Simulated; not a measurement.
**Single-point calculation of WSe2**

The run: single-point calculation of WSe2 (P-3m1, 3 atoms in the cell). Method and program: DFT, PBEsol, plane waves, PAW.

The structure was built on a prototype by a generator. The geometry comes from this level: r2scan-rvv10.

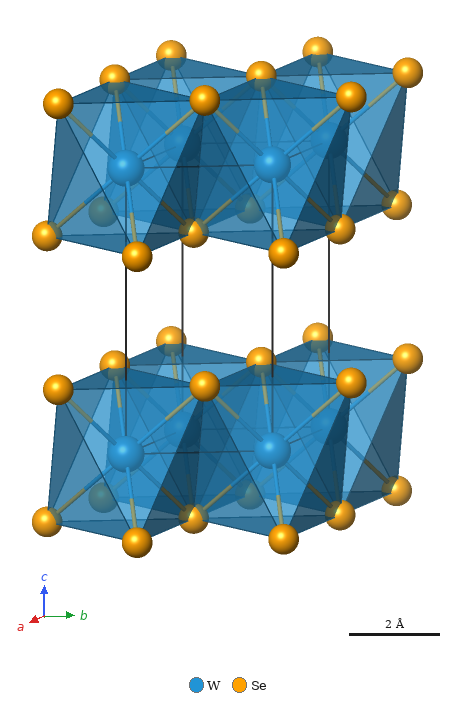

**Figure 1.** The input geometry (polyhedral view of the cell of the calculation, seen slightly off an axis; polyhedra are completed across the faces of the cell).

### What the run reported

```tsv
quantity	value
outcome	refused by the program
space group (tolerance 0.01 Å)	P-3m1 (164)
hardware	4 CPU threads, shared host
```

Some settings of this run were drawn to be unusual or wrong. The program refused the input: “invalid value for `basis.ecutwfc`: must be finite and > 0; got 0 eV”

### Input
```yaml
crystal:
  lattice:
    - [3.3153441817, 0.0, 0.0]
    - [-1.6576720909, 2.8711722836, 0.0]
    - [0.0, 0.0, 6.5191987047]
  atoms:
    - { symbol: W, position: [0.0, 0.0, 0.0] }
    - { symbol: Se, position: [0.3333333333, 0.6666666667, 0.2571683813] }
    - { symbol: Se, position: [0.6666666667, 0.3333333333, 0.7428316187] }
kpoints:
  mp_grid: { grid: [6, 6, 4] }
hamiltonian:
  xc: pbesol
scf:
  occupations: { method: fermi_dirac, width: 0.02 }
  n_extra_bands: 4
  max_iter: 99
output:
  forces: true
  stress: true
  eigenvalues: true
basis:
  ecutwfc: 0
```

Launched with:
```bash
dft run input.yaml --threads 4 --pin off --max-ram 3686MiB --backend cpu --events-out ev --progress --plain --runs-dir out
```

### Output
```
Error: invalid value for `basis.ecutwfc`: must be finite and > 0; got 0 eV
```

Timing: the run behind this (3 atoms in its input) lasted 0.32 s of wall time on 4 threads (processor not recorded). The program was a development build.
